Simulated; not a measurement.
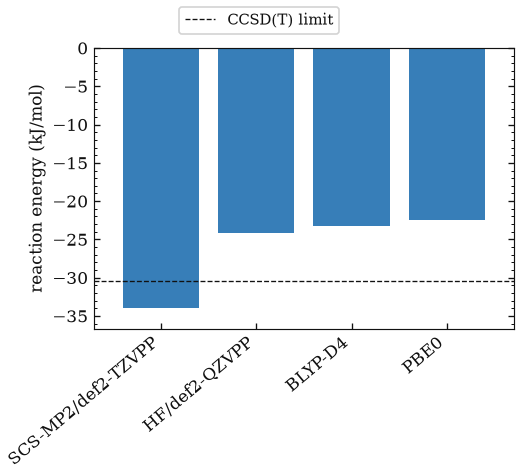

Electronic reaction energy of Si₂H₃F₃ (F[Si](F)(F)[SiH3]) + CH₆GeS (S[CH2][GeH3]) → CH₈GeSSi ([SiH3][GeH2][CH2]S) + SiHF₃ (F[SiH](F)F) (SMILES in brackets) at several levels (functionals in def2-TZVPP unless a basis is named), isolated molecules at PBE0-D4 triple-zeta geometries, minima by their frequencies, no zero-point or thermal terms. The line is frozen-core CCSD(T) at the basis limit (MP2 extrapolated from triple and quadruple zeta, plus CCSD(T) less MP2 in a smaller set). No dispersion term is added to PBE0. The distance of SCS-MP2/def2-TZVPP to the limit includes basis error.

**What do zero-point energy and temperature add?**

Zero-point change 2.8 kJ/mol; at 298.15 K and 1 bar the CCSD(T) limit plus thermal terms gives an enthalpy of reaction of −28.4 and a free energy of −27.6 kJ/mol (harmonic PBE0-D4 modes, ideal gas).

**What range do the values span, the line included?**

From −33.9 kJ/mol (SCS-MP2/def2-TZVPP) to −22.5 kJ/mol (PBE0).

Caveats: no scalar relativity up to krypton; outer-core shells are correlated without core-valence functions, which makes the correlated values less sure; one conformer of each flexible molecule.
